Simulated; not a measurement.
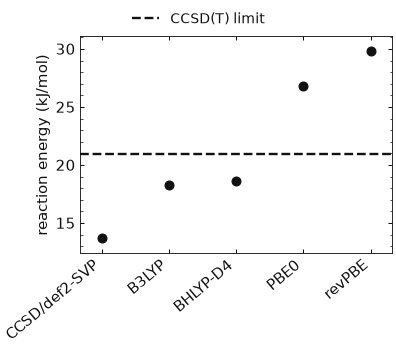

Electronic reaction energy of Si₂H₆SO₂ (O[SiH](O)S[SiH3]) + C₂H₇N (CNC) → C₂H₉NSi (CN(C)[SiH3]) + SiH₄SO₂ (O[SiH](O)S) (SMILES in brackets) at several levels (functionals in def2-TZVPP unless a basis is named), isolated molecules at PBE0-D4 triple-zeta geometries, minima by their frequencies, no zero-point or thermal terms. The line is frozen-core CCSD(T) at the basis limit (MP2 extrapolated from triple and quadruple zeta, plus CCSD(T) less MP2 in a smaller set). No dispersion term is added to B3LYP, PBE0 and revPBE. The distance of CCSD/def2-SVP to the limit includes basis error.

Q: Which level comes closest to the line (CCSD(T) limit), and which misses most?

A: Closest BHLYP-D4 (18.6 kJ/mol), against 21.0 kJ/mol; farthest revPBE (29.8 kJ/mol).

Q: Give the values.

A:
```csv
level,kJ/mol,less CCSD(T) limit
CCSD/def2-SVP,13.7,−7.3
B3LYP,18.3,−2.7
BHLYP-D4,18.6,−2.4
PBE0,26.8,5.8
revPBE,29.8,8.8
CCSD(T) limit,21.0,0.0
```

Known limits of this run: one conformer of each flexible molecule.
